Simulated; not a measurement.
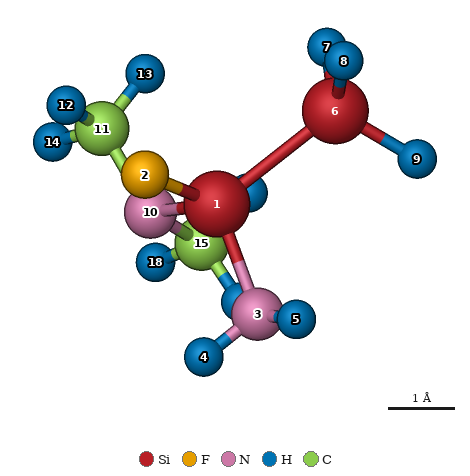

**Figure 1.** The input geometry (ball-and-stick view, seen at a tilt; atoms are numbered from 1 in the order of the input). Bond lengths as drawn: C–H 1.11 to 1.12 Å, C–N 1.50 Å, F–Si 1.66 Å, H–N 1.06 Å, H–Si 1.46 Å, N–Si 1.79 to 1.80 Å and Si–Si 2.29 Å.

Molecular dynamics of C2H11FN2Si2 (part 1 of 3)

C2H11FN2Si2, computed with RKS PBE-D4/STO-3G.

It belongs to a series of runs on one base structure; here: dynamics from the start. Figures and captions count atoms from 1; the log counts them from 0 in places.

### Input
```yaml
crystal:
  periodic: [false, false, false]
  atoms:
    - { symbol: Si, position_ang: [0.158727, -0.102431, -0.064723] }
    - { symbol: F, position_ang: [0.3803, -0.186021, 1.57494] }
    - { symbol: "N", position_ang: [1.674561, -0.018736, -1.011538] }
    - { symbol: H, position_ang: [2.35392, -0.742957, -0.636473] }
    - { symbol: H, position_ang: [2.169176, 0.899866, -0.819615] }
    - { symbol: Si, position_ang: [-1.136462, 1.690636, -0.648531] }
    - { symbol: H, position_ang: [-2.508747, 1.280879, -0.909283] }
    - { symbol: H, position_ang: [-1.178343, 2.69119, 0.40905] }
    - { symbol: H, position_ang: [-0.632077, 2.339522, -1.849889] }
    - { symbol: "N", position_ang: [-0.455892, -1.740988, -0.485946] }
    - { symbol: C, position_ang: [-1.704571, -2.128768, 0.258197] }
    - { symbol: H, position_ang: [-1.545492, -1.953875, 1.343305] }
    - { symbol: H, position_ang: [-2.622573, -1.568388, -0.055298] }
    - { symbol: H, position_ang: [-1.910079, -3.210765, 0.105431] }
    - { symbol: C, position_ang: [-0.663395, -1.928147, -1.96426] }
    - { symbol: H, position_ang: [-1.55168, -1.383122, -2.373165] }
    - { symbol: H, position_ang: [0.242767, -1.565319, -2.492693] }
    - { symbol: H, position_ang: [-0.80364, -3.007878, -2.189408] }
basis:
  gaussian: { orbitals: STO-3G }
hamiltonian:
  xc: pbe
  dispersion: d4
md:
  timestep: 0.5
  n_steps: 100
  ensemble: nvt_nose_hoover
  temperature: 500.0
  initial_velocities: maxwell_boltzmann
  seed: 678037
  nose_hoover: { tau: 50.0, chain_length: 3 }
```

Launch command:
```bash
dft run input.yaml --threads 1 --pin off --max-ram 2048MiB --backend cpu --events-out ev --progress --plain --runs-dir out
```

### Log
```
Engine: dft, x86_64-unknown-linux-gnu
Functional definition: PBE
  parameter kappa = 0.804
  parameter beta = 0.06672455060314922
  exchange = pbe_x(kappa = kappa, mu = beta*pi^2/3)
  correlation = pbe_c(beta = beta)
774 factors; integrals over basis functions are off by at most 1.4e-5 eV
mean field evaluation 1: about -23397.5354 eV, gradient 3.5e1 eV
mean field evaluation 2: about -23391.1055 eV, gradient 5.8e1 eV
mean field evaluation 4: about -23401.5389 eV, gradient 3.6e0 eV
mean field evaluation 8: about -23401.4303 eV, gradient 6.6e-2 eV
mean field -23401.43030546 eV, -859.9867016664 hartree, gradient 6.1e-5 eV, S^2 0.000000; 0 other end points of the search recorded, 0 dependent functions left out
the calculation of the forces begins
reference -23401.43033559 eV, -859.9867027739 hartree; 37, 37 occupied and 17, 17 virtual orbitals, 774 factors
md step     0: t =     0.00 fs  T =   500.0 K  F+E_penalty+E_count = -23401.90387448 eV  E_kin = 1.034080 eV  conserved = -23400.86979449 eV  (23 SCF iters)
these checks for a lower state are left out or cut short: starts, cluster_reference, orbital_swaps, neighbouring_geometries, increment
774 factors; integrals over basis functions are off by at most 1.5e-5 eV
mean field evaluation 16: about -23401.5227 eV, gradient 1.1e0 eV
mean field -23401.38105035 eV, -859.9848915745 hartree, gradient 9.7e-6 eV, S^2 0.000000; 0 other end points of the search recorded, 0 dependent functions left out
the calculation of the forces begins
reference -23401.38108047 eV, -859.9848926813 hartree; 37, 37 occupied and 17, 17 virtual orbitals, 774 factors
md step     1: t =     0.50 fs  T =   476.6 K  F+E_penalty+E_count = -23401.85473987 eV  E_kin = 0.985731 eV  conserved = -23400.86901052 eV  (27 SCF iters, 3 dispersion substeps)
[... from here on the SCF iterations and repeated set-up lines of each step are left out, up to the last step ...]
md step     2: t =     1.00 fs  T =   413.3 K  F+E_penalty+E_count = -23401.72089498 eV  E_kin = 0.854706 eV  conserved = -23400.86620144 eV  (28 SCF iters, 3 dispersion substeps)
md step     3: t =     1.50 fs  T =   331.4 K  F+E_penalty+E_count = -23401.54749095 eV  E_kin = 0.685292 eV  conserved = -23400.86224765 eV  (28 SCF iters, 3 dispersion substeps)
md step     4: t =     2.00 fs  T =   259.9 K  F+E_penalty+E_count = -23401.39630424 eV  E_kin = 0.537437 eV  conserved = -23400.85898401 eV  (27 SCF iters, 3 dispersion substeps)
md step     5: t =     2.50 fs  T =   222.3 K  F+E_penalty+E_count = -23401.31765268 eV  E_kin = 0.459731 eV  conserved = -23400.85814244 eV  (28 SCF iters, 3 dispersion substeps)
md step     6: t =     3.00 fs  T =   225.0 K  F+E_penalty+E_count = -23401.32487044 eV  E_kin = 0.465357 eV  conserved = -23400.85988205 eV  (28 SCF iters, 3 dispersion substeps)
md step     7: t =     3.50 fs  T =   256.1 K  F+E_penalty+E_count = -23401.39172674 eV  E_kin = 0.529557 eV  conserved = -23400.86275185 eV  (28 SCF iters, 3 dispersion substeps)
md step     8: t =     4.00 fs  T =   294.5 K  F+E_penalty+E_count = -23401.47331997 eV  E_kin = 0.609067 eV  conserved = -23400.86513395 eV  (28 SCF iters, 3 dispersion substeps)
md step     9: t =     4.50 fs  T =   321.8 K  F+E_penalty+E_count = -23401.53055786 eV  E_kin = 0.665507 eV  conserved = -23400.86632022 eV  (27 SCF iters, 3 dispersion substeps)
md step    10: t =     5.00 fs  T =   327.6 K  F+E_penalty+E_count = -23401.54224208 eV  E_kin = 0.677550 eV  conserved = -23400.86641951 eV  (27 SCF iters, 3 dispersion substeps)
md step    11: t =     5.50 fs  T =   310.1 K  F+E_penalty+E_count = -23401.50482841 eV  E_kin = 0.641268 eV  conserved = -23400.86578275 eV  (28 SCF iters, 3 dispersion substeps)
md step    12: t =     6.00 fs  T =   273.6 K  F+E_penalty+E_count = -23401.42766811 eV  E_kin = 0.565751 eV  conserved = -23400.86464046 eV  (27 SCF iters, 3 dispersion substeps)
md step    13: t =     6.50 fs  T =   227.0 K  F+E_penalty+E_count = -23401.32929038 eV  E_kin = 0.469410 eV  conserved = -23400.86307953 eV  (28 SCF iters, 3 dispersion substeps)
md step    14: t =     7.00 fs  T =   182.6 K  F+E_penalty+E_count = -23401.23531332 eV  E_kin = 0.377682 eV  conserved = -23400.86126624 eV  (28 SCF iters, 3 dispersion substeps)
md step    15: t =     7.50 fs  T =   154.4 K  F+E_penalty+E_count = -23401.17495539 eV  E_kin = 0.319298 eV  conserved = -23400.85969482 eV  (28 SCF iters, 3 dispersion substeps)
md step    16: t =     8.00 fs  T =   153.8 K  F+E_penalty+E_count = -23401.17283308 eV  E_kin = 0.318132 eV  conserved = -23400.85915243 eV  (25 SCF iters, 3 dispersion substeps)
md step    17: t =     8.50 fs  T =   184.6 K  F+E_penalty+E_count = -23401.23705062 eV  E_kin = 0.381794 eV  conserved = -23400.86021228 eV  (28 SCF iters, 3 dispersion substeps)
md step    18: t =     9.00 fs  T =   238.9 K  F+E_penalty+E_count = -23401.35103657 eV  E_kin = 0.494024 eV  conserved = -23400.86265538 eV  (28 SCF iters, 3 dispersion substeps)
md step    19: t =     9.50 fs  T =   298.9 K  F+E_penalty+E_count = -23401.47717084 eV  E_kin = 0.618253 eV  conserved = -23400.86549193 eV  (28 SCF iters, 3 dispersion substeps)
md step    20: t =    10.00 fs  T =   344.3 K  F+E_penalty+E_count = -23401.57185479 eV  E_kin = 0.712040 eV  conserved = -23400.86755768 eV  (28 SCF iters, 3 dispersion substeps)
md step    21: t =    10.50 fs  T =   360.0 K  F+E_penalty+E_count = -23401.60353587 eV  E_kin = 0.744564 eV  conserved = -23400.86804234 eV  (28 SCF iters, 3 dispersion substeps)
md step    22: t =    11.00 fs  T =   342.9 K  F+E_penalty+E_count = -23401.56549239 eV  E_kin = 0.709224 eV  conserved = -23400.86670842 eV  (27 SCF iters, 3 dispersion substeps)
md step    23: t =    11.50 fs  T =   303.2 K  F+E_penalty+E_count = -23401.47931784 eV  E_kin = 0.627017 eV  conserved = -23400.86404424 eV  (26 SCF iters, 3 dispersion substeps)
md step    24: t =    12.00 fs  T =   260.3 K  F+E_penalty+E_count = -23401.38667546 eV  E_kin = 0.538271 eV  conserved = -23400.86133219 eV  (26 SCF iters, 3 dispersion substeps)
md step    25: t =    12.50 fs  T =   233.6 K  F+E_penalty+E_count = -23401.32927231 eV  E_kin = 0.483184 eV  conserved = -23400.86010531 eV  (26 SCF iters, 3 dispersion substeps)
md step    26: t =    13.00 fs  T =   232.2 K  F+E_penalty+E_count = -23401.32601390 eV  E_kin = 0.480160 eV  conserved = -23400.86095183 eV  (27 SCF iters, 3 dispersion substeps)
md step    27: t =    13.50 fs  T =   250.3 K  F+E_penalty+E_count = -23401.36433296 eV  E_kin = 0.517644 eV  conserved = -23400.86296221 eV  (27 SCF iters, 3 dispersion substeps)
md step    28: t =    14.00 fs  T =   273.7 K  F+E_penalty+E_count = -23401.41314897 eV  E_kin = 0.566089 eV  conserved = -23400.86466598 eV  (27 SCF iters, 3 dispersion substeps)
md step    29: t =    14.50 fs  T =   289.3 K  F+E_penalty+E_count = -23401.44454834 eV  E_kin = 0.598368 eV  conserved = -23400.86527518 eV  (28 SCF iters, 3 dispersion substeps)
md step    30: t =    15.00 fs  T =   291.2 K  F+E_penalty+E_count = -23401.44645798 eV  E_kin = 0.602213 eV  conserved = -23400.86492936 eV  (28 SCF iters, 3 dispersion substeps)
md step    31: t =    15.50 fs  T =   280.4 K  F+E_penalty+E_count = -23401.42177078 eV  E_kin = 0.579889 eV  conserved = -23400.86418355 eV  (27 SCF iters, 3 dispersion substeps)
md step    32: t =    16.00 fs  T =   261.6 K  F+E_penalty+E_count = -23401.38062656 eV  E_kin = 0.541015 eV  conserved = -23400.86349981 eV  (28 SCF iters, 3 dispersion substeps)
md step    33: t =    16.50 fs  T =   239.8 K  F+E_penalty+E_count = -23401.33346314 eV  E_kin = 0.495851 eV  conserved = -23400.86302038 eV  (28 SCF iters, 3 dispersion substeps)
md step    34: t =    17.00 fs  T =   218.9 K  F+E_penalty+E_count = -23401.28850433 eV  E_kin = 0.452750 eV  conserved = -23400.86260618 eV  (28 SCF iters, 3 dispersion substeps)
md step    35: t =    17.50 fs  T =   202.8 K  F+E_penalty+E_count = -23401.25329415 eV  E_kin = 0.419453 eV  conserved = -23400.86207325 eV  (26 SCF iters, 3 dispersion substeps)
md step    36: t =    18.00 fs  T =   195.8 K  F+E_penalty+E_count = -23401.23683063 eV  E_kin = 0.404911 eV  conserved = -23400.86150675 eV  (28 SCF iters, 3 dispersion substeps)
md step    37: t =    18.50 fs  T =   201.9 K  F+E_penalty+E_count = -23401.24785859 eV  E_kin = 0.417487 eV  conserved = -23400.86136494 eV  (28 SCF iters, 3 dispersion substeps)
md step    38: t =    19.00 fs  T =   221.7 K  F+E_penalty+E_count = -23401.28811904 eV  E_kin = 0.458542 eV  conserved = -23400.86212324 eV  (28 SCF iters, 3 dispersion substeps)
md step    39: t =    19.50 fs  T =   249.7 K  F+E_penalty+E_count = -23401.34578571 eV  E_kin = 0.516408 eV  conserved = -23400.86371086 eV  (28 SCF iters, 3 dispersion substeps)
md step    40: t =    20.00 fs  T =   274.6 K  F+E_penalty+E_count = -23401.39687007 eV  E_kin = 0.567845 eV  conserved = -23400.86540355 eV  (27 SCF iters, 3 dispersion substeps)
md step    41: t =    20.50 fs  T =   284.5 K  F+E_penalty+E_count = -23401.41603660 eV  E_kin = 0.588340 eV  conserved = -23400.86631329 eV  (27 SCF iters, 3 dispersion substeps)
md step    42: t =    21.00 fs  T =   273.2 K  F+E_penalty+E_count = -23401.38996834 eV  E_kin = 0.564960 eV  conserved = -23400.86591170 eV  (28 SCF iters, 3 dispersion substeps)
md step    43: t =    21.50 fs  T =   243.8 K  F+E_penalty+E_count = -23401.32543511 eV  E_kin = 0.504253 eV  conserved = -23400.86425811 eV  (28 SCF iters, 3 dispersion substeps)
md step    44: t =    22.00 fs  T =   208.5 K  F+E_penalty+E_count = -23401.24817134 eV  E_kin = 0.431139 eV  conserved = -23400.86206031 eV  (28 SCF iters, 3 dispersion substeps)
md step    45: t =    22.50 fs  T =   182.7 K  F+E_penalty+E_count = -23401.19164991 eV  E_kin = 0.377911 eV  conserved = -23400.86050442 eV  (28 SCF iters, 3 dispersion substeps)
md step    46: t =    23.00 fs  T =   177.5 K  F+E_penalty+E_count = -23401.17919998 eV  E_kin = 0.367125 eV  conserved = -23400.86049153 eV  (27 SCF iters, 3 dispersion substeps)
md step    47: t =    23.50 fs  T =   193.0 K  F+E_penalty+E_count = -23401.21084238 eV  E_kin = 0.399196 eV  conserved = -23400.86181296 eV  (27 SCF iters, 3 dispersion substeps)
md step    48: t =    24.00 fs  T =   220.0 K  F+E_penalty+E_count = -23401.26616881 eV  E_kin = 0.454966 eV  conserved = -23400.86337487 eV  (28 SCF iters, 3 dispersion substeps)
md step    49: t =    24.50 fs  T =   246.8 K  F+E_penalty+E_count = -23401.32014223 eV  E_kin = 0.510394 eV  conserved = -23400.86424413 eV  (28 SCF iters, 3 dispersion substeps)
md step    50: t =    25.00 fs  T =   266.0 K  F+E_penalty+E_count = -23401.35729868 eV  E_kin = 0.550154 eV  conserved = -23400.86424901 eV  (28 SCF iters, 3 dispersion substeps)
md step    51: t =    25.50 fs  T =   276.3 K  F+E_penalty+E_count = -23401.37521339 eV  E_kin = 0.571352 eV  conserved = -23400.86377961 eV  (28 SCF iters, 3 dispersion substeps)
md step    52: t =    26.00 fs  T =   279.9 K  F+E_penalty+E_count = -23401.37932777 eV  E_kin = 0.578859 eV  conserved = -23400.86332518 eV  (28 SCF iters, 3 dispersion substeps)
md step    53: t =    26.50 fs  T =   279.7 K  F+E_penalty+E_count = -23401.37578536 eV  E_kin = 0.578503 eV  conserved = -23400.86314761 eV  (28 SCF iters, 3 dispersion substeps)
md step    54: t =    27.00 fs  T =   277.1 K  F+E_penalty+E_count = -23401.36736774 eV  E_kin = 0.573103 eV  conserved = -23400.86317655 eV  (26 SCF iters, 3 dispersion substeps)
md step    55: t =    27.50 fs  T =   272.3 K  F+E_penalty+E_count = -23401.35429704 eV  E_kin = 0.563152 eV  conserved = -23400.86311235 eV  (28 SCF iters, 3 dispersion substeps)
md step    56: t =    28.00 fs  T =   266.3 K  F+E_penalty+E_count = -23401.33839291 eV  E_kin = 0.550708 eV  conserved = -23400.86269719 eV  (28 SCF iters, 3 dispersion substeps)
md step    57: t =    28.50 fs  T =   262.4 K  F+E_penalty+E_count = -23401.32658612 eV  E_kin = 0.542635 eV  conserved = -23400.86200181 eV  (28 SCF iters, 3 dispersion substeps)
md step    58: t =    29.00 fs  T =   265.6 K  F+E_penalty+E_count = -23401.32962277 eV  E_kin = 0.549268 eV  conserved = -23400.86148924 eV  (28 SCF iters, 3 dispersion substeps)
md step    59: t =    29.50 fs  T =   279.4 K  F+E_penalty+E_count = -23401.35522448 eV  E_kin = 0.577905 eV  conserved = -23400.86168588 eV  (27 SCF iters, 3 dispersion substeps)
md step    60: t =    30.00 fs  T =   302.5 K  F+E_penalty+E_count = -23401.40050507 eV  E_kin = 0.625669 eV  conserved = -23400.86270150 eV  (27 SCF iters, 3 dispersion substeps)
md step    61: t =    30.50 fs  T =   327.8 K  F+E_penalty+E_count = -23401.45039700 eV  E_kin = 0.677998 eV  conserved = -23400.86409989 eV  (28 SCF iters, 3 dispersion substeps)
md step    62: t =    31.00 fs  T =   345.6 K  F+E_penalty+E_count = -23401.48407261 eV  E_kin = 0.714731 eV  conserved = -23400.86517918 eV  (27 SCF iters, 3 dispersion substeps)
md step    63: t =    31.50 fs  T =   348.2 K  F+E_penalty+E_count = -23401.48544021 eV  E_kin = 0.720226 eV  conserved = -23400.86534842 eV  (28 SCF iters, 3 dispersion substeps)
md step    64: t =    32.00 fs  T =   334.5 K  F+E_penalty+E_count = -23401.45193567 eV  E_kin = 0.691847 eV  conserved = -23400.86448300 eV  (28 SCF iters, 3 dispersion substeps)
md step    65: t =    32.50 fs  T =   310.1 K  F+E_penalty+E_count = -23401.39611281 eV  E_kin = 0.641408 eV  conserved = -23400.86315290 eV  (28 SCF iters, 3 dispersion substeps)
md step    66: t =    33.00 fs  T =   283.9 K  F+E_penalty+E_count = -23401.33712060 eV  E_kin = 0.587057 eV  conserved = -23400.86228032 eV  (28 SCF iters, 3 dispersion substeps)
md step    67: t =    33.50 fs  T =   261.6 K  F+E_penalty+E_count = -23401.28748865 eV  E_kin = 0.540949 eV  conserved = -23400.86225273 eV  (28 SCF iters, 3 dispersion substeps)
md step    68: t =    34.00 fs  T =   243.7 K  F+E_penalty+E_count = -23401.24753118 eV  E_kin = 0.503961 eV  conserved = -23400.86255760 eV  (28 SCF iters, 3 dispersion substeps)
md step    69: t =    34.50 fs  T =   228.2 K  F+E_penalty+E_count = -23401.21241512 eV  E_kin = 0.472048 eV  conserved = -23400.86244833 eV  (28 SCF iters, 3 dispersion substeps)
md step    70: t =    35.00 fs  T =   215.7 K  F+E_penalty+E_count = -23401.18281107 eV  E_kin = 0.446086 eV  conserved = -23400.86175247 eV  (28 SCF iters, 3 dispersion substeps)
md step    71: t =    35.50 fs  T =   210.2 K  F+E_penalty+E_count = -23401.16771756 eV  E_kin = 0.434658 eV  conserved = -23400.86094689 eV  (28 SCF iters, 3 dispersion substeps)
md step    72: t =    36.00 fs  T =   216.6 K  F+E_penalty+E_count = -23401.17779007 eV  E_kin = 0.447883 eV  conserved = -23400.86069502 eV  (28 SCF iters, 3 dispersion substeps)
md step    73: t =    36.50 fs  T =   236.1 K  F+E_penalty+E_count = -23401.21565563 eV  E_kin = 0.488205 eV  conserved = -23400.86134738 eV  (26 SCF iters, 3 dispersion substeps)
md step    74: t =    37.00 fs  T =   263.7 K  F+E_penalty+E_count = -23401.27067219 eV  E_kin = 0.545317 eV  conserved = -23400.86271518 eV  (28 SCF iters, 3 dispersion substeps)
md step    75: t =    37.50 fs  T =   289.5 K  F+E_penalty+E_count = -23401.32171406 eV  E_kin = 0.598754 eV  conserved = -23400.86417977 eV  (27 SCF iters, 3 dispersion substeps)
md step    76: t =    38.00 fs  T =   303.1 K  F+E_penalty+E_count = -23401.34653120 eV  E_kin = 0.626900 eV  conserved = -23400.86500541 eV  (28 SCF iters, 3 dispersion substeps)
md step    77: t =    38.50 fs  T =   298.8 K  F+E_penalty+E_count = -23401.33297364 eV  E_kin = 0.617897 eV  conserved = -23400.86468369 eV  (28 SCF iters, 3 dispersion substeps)
md step    78: t =    39.00 fs  T =   279.0 K  F+E_penalty+E_count = -23401.28661657 eV  E_kin = 0.577058 eV  conserved = -23400.86324182 eV  (28 SCF iters, 3 dispersion substeps)
md step    79: t =    39.50 fs  T =   254.4 K  F+E_penalty+E_count = -23401.23008723 eV  E_kin = 0.526182 eV  conserved = -23400.86136602 eV  (28 SCF iters, 3 dispersion substeps)
md step    80: t =    40.00 fs  T =   238.6 K  F+E_penalty+E_count = -23401.19252924 eV  E_kin = 0.493408 eV  conserved = -23400.86008828 eV  (28 SCF iters, 3 dispersion substeps)
md step    81: t =    40.50 fs  T =   241.0 K  F+E_penalty+E_count = -23401.19413635 eV  E_kin = 0.498445 eV  conserved = -23400.86008455 eV  (28 SCF iters, 3 dispersion substeps)
md step    82: t =    41.00 fs  T =   262.4 K  F+E_penalty+E_count = -23401.23594281 eV  E_kin = 0.542753 eV  conserved = -23400.86119241 eV  (28 SCF iters, 3 dispersion substeps)
md step    83: t =    41.50 fs  T =   295.5 K  F+E_penalty+E_count = -23401.30178316 eV  E_kin = 0.611164 eV  conserved = -23400.86263078 eV  (28 SCF iters, 3 dispersion substeps)
md step    84: t =    42.00 fs  T =   329.9 K  F+E_penalty+E_count = -23401.36950259 eV  E_kin = 0.682353 eV  conserved = -23400.86365319 eV  (28 SCF iters, 3 dispersion substeps)
md step    85: t =    42.50 fs  T =   357.5 K  F+E_penalty+E_count = -23401.42201854 eV  E_kin = 0.739376 eV  conserved = -23400.86406999 eV  (28 SCF iters, 3 dispersion substeps)
md step    86: t =    43.00 fs  T =   373.8 K  F+E_penalty+E_count = -23401.45061022 eV  E_kin = 0.773036 eV  conserved = -23400.86421413 eV  (28 SCF iters, 3 dispersion substeps)
md step    87: t =    43.50 fs  T =   376.4 K  F+E_penalty+E_count = -23401.45087345 eV  E_kin = 0.778464 eV  conserved = -23400.86436224 eV  (28 SCF iters, 3 dispersion substeps)
md step    88: t =    44.00 fs  T =   363.7 K  F+E_penalty+E_count = -23401.41931790 eV  E_kin = 0.752199 eV  conserved = -23400.86427696 eV  (28 SCF iters, 3 dispersion substeps)
md step    89: t =    44.50 fs  T =   336.3 K  F+E_penalty+E_count = -23401.35684319 eV  E_kin = 0.695424 eV  conserved = -23400.86346778 eV  (28 SCF iters, 3 dispersion substeps)
md step    90: t =    45.00 fs  T =   299.8 K  F+E_penalty+E_count = -23401.27550865 eV  E_kin = 0.620134 eV  conserved = -23400.86184149 eV  (28 SCF iters, 3 dispersion substeps)
md step    91: t =    45.50 fs  T =   265.9 K  F+E_penalty+E_count = -23401.19953060 eV  E_kin = 0.549926 eV  conserved = -23400.85998621 eV  (28 SCF iters, 3 dispersion substeps)
md step    92: t =    46.00 fs  T =   247.3 K  F+E_penalty+E_count = -23401.15642719 eV  E_kin = 0.511521 eV  conserved = -23400.85882849 eV  (26 SCF iters, 3 dispersion substeps)
md step    93: t =    46.50 fs  T =   252.2 K  F+E_penalty+E_count = -23401.16319677 eV  E_kin = 0.521565 eV  conserved = -23400.85899300 eV  (28 SCF iters, 3 dispersion substeps)
md step    94: t =    47.00 fs  T =   279.2 K  F+E_penalty+E_count = -23401.21686971 eV  E_kin = 0.577477 eV  conserved = -23400.86040168 eV  (27 SCF iters, 3 dispersion substeps)
md step    95: t =    47.50 fs  T =   318.2 K  F+E_penalty+E_count = -23401.29541715 eV  E_kin = 0.658088 eV  conserved = -23400.86241858 eV  (28 SCF iters, 3 dispersion substeps)
md step    96: t =    48.00 fs  T =   354.3 K  F+E_penalty+E_count = -23401.36728270 eV  E_kin = 0.732657 eV  conserved = -23400.86427290 eV  (28 SCF iters, 3 dispersion substeps)
md step    97: t =    48.50 fs  T =   373.6 K  F+E_penalty+E_count = -23401.40347445 eV  E_kin = 0.772671 eV  conserved = -23400.86533466 eV  (28 SCF iters, 3 dispersion substeps)
md step    98: t =    49.00 fs  T =   368.5 K  F+E_penalty+E_count = -23401.38783283 eV  E_kin = 0.762116 eV  conserved = -23400.86517052 eV  (28 SCF iters, 3 dispersion substeps)
```

The PBE-D4/STO-3G dynamics run behind this (18 atoms in its input) took 4.6 min of wall time on one thread of Intel Xeon 6975P-C (Granite Rapids), with a peak memory of 0.13 GiB. The host was shared with other jobs. The program was a development build.
